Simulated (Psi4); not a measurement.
Run report: CH₇BGe, property calculation

The run: property calculation of CH₇BGe, SMILES C[BH][GeH3]. Method and program: M06-L/def2-TZVPD, RKS (Psi4 1.11).

The geometry comes from this level: PBE0-D4/def2-TZVP.

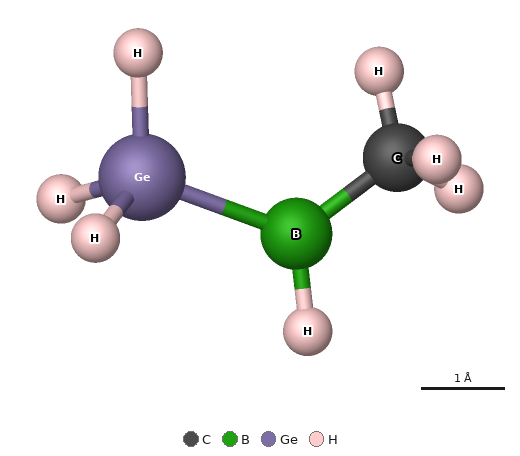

**Figure 1.** The input geometry (ball-and-stick view, seen at a tilt). Sticks mark near contacts.

### Input file (input.inp)
```
memory 1600 MB

molecule {
  0 1
  C     -1.211300     0.848000    -0.579700
  B     -0.013900    -0.123000    -0.719700
  Ge     1.111300    -0.784600     0.881600
  H     -1.972600     0.748500    -1.357000
  H     -0.747300     1.837300    -0.749600
  H     -1.677100     0.898700     0.405800
  H      0.326000    -0.481700    -1.813000
  H      0.918400    -2.307400     1.048300
  H      0.729200    -0.128900     2.224000
  H      2.620500    -0.558300     0.662100
  units angstrom
  symmetry c1
}

set reference rks
set puream true
set scf_type df
set dft_radial_points 250
set dft_spherical_points 1202

E, wfn = energy('m06-l/def2-TZVPD', return_wfn=True)
oeprop(wfn, 'DIPOLE', 'QUADRUPOLE', 'MULLIKEN_CHARGES', 'LOWDIN_CHARGES', title='M06-L')
```

Hardware: 1 thread of Intel Xeon (Granite Rapids), 12 GiB of memory available, shared host.

Command:
```bash
psi4 -i input.inp -o input.out -n 1
```

### Output
```
Psi4 1.11 release

   => Loading Basis Set <=

    Name: DEF2-TZVPD
    Role: ORBITAL
    Keyword: BASIS

         ---------------------------------------------------------
                                   SCF
                              RKS Reference
                        1 Threads,   1525 MiB Core
         ---------------------------------------------------------

  ==> Geometry <==

    Molecular point group: c1
    Full point group: C1

    Geometry (in Angstrom), charge = 0, multiplicity = 1:

       Center              X                  Y                   Z               Mass
    ------------   -----------------  -----------------  -----------------  -----------------
         C           -1.861955861138     1.320840451109    -1.067394171861    12.000000000000
         B           -0.664555861138     0.349840451109    -1.207394171861    11.009305360000
         GE           0.460644138862    -0.311759548891     0.393905828139    73.921177761000
         H           -2.623255861138     1.221340451109    -1.844694171861     1.007825032230
         H           -1.397955861138     2.310140451109    -1.237294171861     1.007825032230
         H           -2.327755861138     1.371540451109    -0.081894171861     1.007825032230
         H           -0.324655861138    -0.008859548891    -2.300694171861     1.007825032230
         H            0.267744138862    -1.834559548891     0.560605828139     1.007825032230
         H            0.078544138862     0.343940451109     1.736305828139     1.007825032230
         H            1.969844138862    -0.085459548891     0.174405828139     1.007825032230

  Running in c1 symmetry.

  Rotational constants: A =      0.91027  B =      0.10321  C =      0.09762 [cm^-1]
  Rotational constants: A =  27289.26007  B =   3094.24066  C =   2926.62565 [MHz]
  Nuclear repulsion =  160.491315919786956

  Charge       = 0
  Multiplicity = 1
  Electrons    = 50
  Nalpha       = 25
  Nbeta        = 25

  ==> Algorithm <==

  SCF Algorithm Type is DF.
  DIIS enabled.
  MOM disabled.
  Fractional occupation disabled.
  Guess Type is SAD.
  Energy threshold   = 1.00e-06
  Density threshold  = 1.00e-06
  Integral threshold = 1.00e-12

  ==> Primary Basis <==

  Basis Set: DEF2-TZVPD
    Blend: DEF2-TZVPD
    Number of shells: 79
    Number of basis functions: 191
    Number of Cartesian functions: 211
    Spherical Harmonics?: true
    Max angular momentum: 3

  ==> DFT Potential <==

   => LibXC <=

    Version 7.1.2

   => Composite Functional: M06-L <=

    M06-L Meta-GGA XC Functional

    Deriv               =              1
    GGA                 =           TRUE
    Meta                =           TRUE

    Exchange Hybrid     =          FALSE
    MP2 Hybrid          =          FALSE

   => Exchange Functionals <=

    1.0000   XC_MGGA_X_M06_L

   => Correlation Functionals <=

    1.0000   XC_MGGA_C_M06_L

   => LibXC Density Thresholds  <==

    XC_MGGA_C_M06_L:  1.00E-12
    XC_MGGA_X_M06_L:  1.00E-15

   => Molecular Quadrature <=

    Radial Scheme          =       TREUTLER
    Pruning Scheme         =           NONE
    Nuclear Scheme         =       TREUTLER

    Blocking Scheme        =         OCTREE
    BS radius alpha        =              1
    Pruning alpha          =              1
    Radial Points          =            250
    Spherical Points       =           1202
    Total Points           =        2838269
    Total Blocks           =          18191
    Max Points             =            256
    Max Functions          =            187
    Weights Tolerance      =       1.00E-15

   => Loading Basis Set <=

    Name: (DEF2-TZVPD AUX)
    Role: JKFIT
    Keyword: DF_BASIS_SCF

  ==> Integral Setup <==

  DFHelper Memory: AOs need 0.156 GiB; user supplied 0.156 GiB.
  SCF_SUBTYPE=INCORE selected. In-core MEM_DF algorithm will be used.
  Using in-core AOs.

  ==> MemDFJK: Density-Fitted J/K Matrices <==

    J tasked:                   Yes
    K tasked:                    No
    wK tasked:                   No
    Memory [MiB]:               160
    Algorithm:                 Core
    Schwarz Cutoff:           1E-12
    Mask sparsity (%):       1.6337
    Fitting Condition:        1E-10

   => Auxiliary Basis Set <=

  Basis Set: (DEF2-TZVPD AUX)
    Blend: DEF2-UNIVERSAL-JKFIT
    Number of shells: 152
    Number of basis functions: 542
    Number of Cartesian functions: 689
    Spherical Harmonics?: true
    Max angular momentum: 5

  Cached 3.0% of DFT collocation blocks in 0.972 [GiB].

  Minimum eigenvalue in the overlap matrix is 3.2446193545E-05.
  Reciprocal condition number of the overlap matrix is 2.9353620958E-06.
    Using symmetric orthogonalization.

  ==> Pre-Iterations <==

  SCF Guess: Superposition of Atomic Densities via on-the-fly atomic UHF (no occupation information).

   -------------------------
    Irrep   Nso     Nmo
   -------------------------
     A        191     191
   -------------------------
    Total     191     191
   -------------------------

  ==> Iterations <==

                           Total Energy        Delta E     RMS |[F,P]|

   @DF-RKS iter SAD: -2140.54048518142827   -2.14054e+03   0.00000e+00
   @DF-RKS iter   1: -2142.02056059562619   -1.48008e+00   1.73676e-02 DIIS/ADIIS
   @DF-RKS iter   2: -2080.49010992498688    6.15305e+01   6.44105e-02 DIIS/ADIIS
   @DF-RKS iter   3: -2143.32159525835232   -6.28315e+01   1.04906e-02 DIIS/ADIIS
   @DF-RKS iter   4: -2144.02480556909813   -7.03210e-01   1.93876e-03 DIIS/ADIIS
   @DF-RKS iter   5: -2144.09289769318957   -6.80921e-02   8.00655e-04 DIIS/ADIIS
   @DF-RKS iter   6: -2144.10463321834459   -1.17355e-02   1.67630e-04 DIIS/ADIIS
   @DF-RKS iter   7: -2144.10533709972606   -7.03881e-04   3.70154e-05 DIIS
   @DF-RKS iter   8: -2144.10536053054648   -2.34308e-05   1.54616e-05 DIIS
   @DF-RKS iter   9: -2144.10536590033826   -5.36979e-06   2.77084e-06 DIIS
   @DF-RKS iter  10: -2144.10536606146206   -1.61124e-07   9.40596e-07 DIIS
  Energy and wave function converged.

  ==> Post-Iterations <==

   Electrons on quadrature grid:
      Ntotal   =   49.9999999759 ; deviation = -2.412e-08

    Orbital Energies [Eh]
    ---------------------

    Doubly Occupied:

       1A   -398.030535     2A    -49.632067     3A    -44.052039
       4A    -44.051881     5A    -44.051456     6A    -10.035846
       7A     -6.655925     8A     -6.186441     9A     -4.308762
      10A     -4.308445    11A     -4.306818    12A     -1.098017
      13A     -1.097730    14A     -1.095693    15A     -1.095612
      16A     -1.095529    17A     -0.678276    18A     -0.516465
      19A     -0.427900    20A     -0.383160    21A     -0.376908
      22A     -0.320735    23A     -0.305888    24A     -0.293701
      25A     -0.251300

    Virtual:

      26A     -0.076737    27A      0.000679    28A      0.028354
      29A      0.036653    30A      0.048497    31A      0.048881
      32A      0.055787    33A      0.067409    34A      0.084781
      35A      0.093550    36A      0.096452    37A      0.100873
      38A      0.113625    39A      0.117540    40A      0.135398
      41A      0.140415    42A      0.146186    43A      0.157515
      44A      0.167813    45A      0.173076    46A      0.181836
      47A      0.193937    48A      0.198831    49A      0.202757
      50A      0.212813    51A      0.219761    52A      0.224217
      53A      0.235128    54A      0.249144    55A      0.257893
      56A      0.264051    57A      0.266175    58A      0.270577
      59A      0.282893    60A      0.297513    61A      0.302155
      62A      0.309567    63A      0.310968    64A      0.328417
      65A      0.341666    66A      0.345238    67A      0.354828
      68A      0.360667    69A      0.365836    70A      0.369918
      71A      0.378771    72A      0.398783    73A      0.409096
      74A      0.417499    75A      0.431613    76A      0.440066
      77A      0.448598    78A      0.463619    79A      0.473700
      80A      0.482413    81A      0.488659    82A      0.502399
      83A      0.509946    84A      0.539332    85A      0.555546
      86A      0.569597    87A      0.583314    88A      0.590269
      89A      0.609034    90A      0.612673    91A      0.639201
      92A      0.659010    93A      0.665109    94A      0.687292
      95A      0.692380    96A      0.713456    97A      0.732375
      98A      0.757687    99A      0.762747   100A      0.781894
     101A      0.808192   102A      0.881458   103A      0.930025
     104A      0.989752   105A      1.013214   106A      1.049511
     107A      1.073384   108A      1.106009   109A      1.118527
     110A      1.143479   111A      1.153077   112A      1.173540
     113A      1.200234   114A      1.204361   115A      1.229563
     116A      1.248903   117A      1.278827   118A      1.295943
     119A      1.311476   120A      1.323285   121A      1.398450
     122A      1.447372   123A      1.495601   124A      1.547095
     125A      1.617562   126A      1.683208   127A      1.790122
     128A      1.793295   129A      1.803288   130A      1.845934
     131A      1.904150   132A      1.924135   133A      1.937974
     134A      1.943203   135A      1.951165   136A      1.980381
     137A      2.021491   138A      2.031653   139A      2.064530
     140A      2.099992   141A      2.121985   142A      2.157480
     143A      2.161354   144A      2.215189   145A      2.216506
     146A      2.263439   147A      2.323253   148A      2.364522
     149A      2.404495   150A      2.454881   151A      2.496971
     152A      2.532803   153A      2.566179   154A      2.570214
     155A      2.598951   156A      2.655794   157A      2.675694
     158A      2.699414   159A      2.745580   160A      2.791963
     161A      2.883913   162A      2.894421   163A      2.950301
     164A      2.959635   165A      3.012609   166A      3.017994
     167A      3.053727   168A      3.090036   169A      3.128721
     170A      3.160327   171A      3.196128   172A      3.214575
     173A      3.298803   174A      3.325301   175A      3.399553
     176A      3.456145   177A      3.711569   178A      3.771575
     179A      3.810585   180A      3.857464   181A      3.863860
     182A      3.954561   183A      4.374113   184A      4.436201
     185A      4.511251   186A      4.518035   187A      4.552320
     188A      4.855794   189A      5.941663   190A     14.615760
     191A     22.554291

    Final Occupation by Irrep:
              A
    DOCC [    25 ]
    NA   [    25 ]
    NB   [    25 ]

  @DF-RKS Final Energy: -2144.10536606146206

   => Energetics <=

    Nuclear Repulsion Energy =            160.4913159197869561
    One-Electron Energy =               -3303.6991030573735770
    Two-Electron Energy =                1090.2557244882525538
    DFT Exchange-Correlation Energy =     -91.1533034121282242
    Empirical Dispersion Energy =           0.0000000000000000
    VV10 Nonlocal Energy =                  0.0000000000000000
    Total Energy =                      -2144.1053660614620640

Computation Completed

Properties will be evaluated at   0.000000,   0.000000,   0.000000 [a0]

Properties computed using the SCF density matrix

 Multipole Moments:

 ------------------------------------------------------------------------------------
     Multipole            Electronic (a.u.)      Nuclear  (a.u.)        Total (a.u.)
 ------------------------------------------------------------------------------------

 L = 1.  Multiply by 2.5417464519 to convert [e a0] to [Debye]
 Dipole X            :          7.4370349           -7.7694069           -0.3323720
 Dipole Y            :         -5.3975367            5.6994566            0.3019199
 Dipole Z            :          5.1574681           -5.3471853           -0.1897172
 Magnitude           :                                                    0.4874622

 ------------------------------------------------------------------------------------

	total time  =        350 seconds =       5.83 minutes

Properties will be evaluated at   0.000000,   0.000000,   0.000000 [a0]

Properties computed using the M06-L density matrix

 Multipole Moments:

 ------------------------------------------------------------------------------------
     Multipole            Electronic (a.u.)      Nuclear  (a.u.)        Total (a.u.)
 ------------------------------------------------------------------------------------

 L = 1.  Multiply by 2.5417464519 to convert [e a0] to [Debye]
 Dipole X            :          7.4370349           -7.7694069           -0.3323720
 Dipole Y            :         -5.3975367            5.6994566            0.3019199
 Dipole Z            :          5.1574681           -5.3471853           -0.1897172
 Magnitude           :                                                    0.4874622

 L = 2.  Multiply by 1.3450342976 to convert [e a0^2] to [Debye ang]
 Quadrupole XX       :       -196.4481725          171.8302465          -24.6179260
 Quadrupole XY       :        109.9786254         -109.8804755            0.0981498
 Quadrupole XZ       :       -106.4465031          106.7010649            0.2545618
 Quadrupole YY       :       -118.3723990           94.2428914          -24.1295076
 Quadrupole YZ       :         71.4182755          -71.9579937           -0.5397182
 Quadrupole ZZ       :       -142.7335200          116.7142224          -26.0192977
 Traceless XX        :        -43.9301420           44.2344598            0.3043178
 Traceless YY        :         34.1456315          -33.3528954            0.7927362
 Traceless ZZ        :          9.7845105          -10.8815644           -1.0970539

 ------------------------------------------------------------------------------------
  Mulliken Charges: (a.u.)
   Center  Symbol    Alpha    Beta     Spin     Total
       1     C     3.61871  3.61871  0.00000 -1.23743
       2     B     2.17007  2.17007  0.00000  0.65986
       3    GE    15.81573 15.81573  0.00000  0.36854
       4     H     0.31401  0.31401  0.00000  0.37199
       5     H     0.31766  0.31766  0.00000  0.36469
       6     H     0.29539  0.29539  0.00000  0.40922
       7     H     0.61099  0.61099  0.00000 -0.22198
       8     H     0.62074  0.62074  0.00000 -0.24147
       9     H     0.61956  0.61956  0.00000 -0.23913
      10     H     0.61715  0.61715  0.00000 -0.23430

   Total alpha = 25.00000, Total beta = 25.00000, Total charge = -0.00000

  Lowdin Charges: (a.u.)
   Center  Symbol    Alpha    Beta     Spin     Total
       1     C     3.07873  3.07873  0.00000 -0.15745
       2     B     2.68060  2.68060  0.00000 -0.36120
       3    GE    15.59708 15.59708  0.00000  0.80584
       4     H     0.47752  0.47752  0.00000  0.04496
       5     H     0.46531  0.46531  0.00000  0.06937
       6     H     0.47954  0.47954  0.00000  0.04092
       7     H     0.50520  0.50520  0.00000 -0.01040
       8     H     0.57122  0.57122  0.00000 -0.14244
       9     H     0.57149  0.57149  0.00000 -0.14299
      10     H     0.57330  0.57330  0.00000 -0.14661

  Total alpha = 25.00000, Total beta = 25.00000, Total charge = -0.00000

    Psi4 run time: 0:05:50.24
```

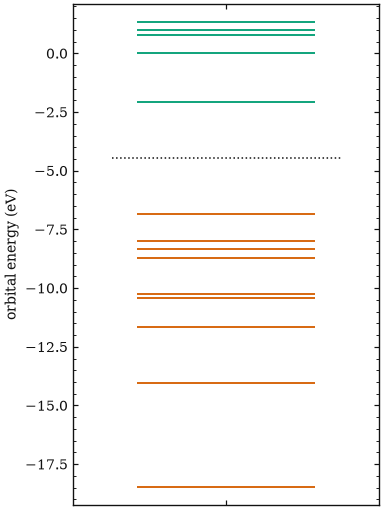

**Figure 2.** Orbital energies near the frontier; the dotted line parts filled from empty levels, and levels within 0.02 eV of each other stand side by side. Highest filled −6.84 eV, lowest empty −2.09 eV, 4.75 eV apart.

### Results in brief

```json
{"quantity": "outcome", "value": "converged"}
{"quantity": "total energy", "value": "−2144.105366 hartree"}
{"quantity": "basis functions", "value": "191"}
{"quantity": "HOMO", "value": "−6.84 eV"}
{"quantity": "LUMO", "value": "−2.09 eV"}
{"quantity": "dipole moment", "value": "1.24 D"}
{"quantity": "wall time", "value": "5.9 min"}
{"quantity": "peak memory", "value": "1.7 GiB"}
```
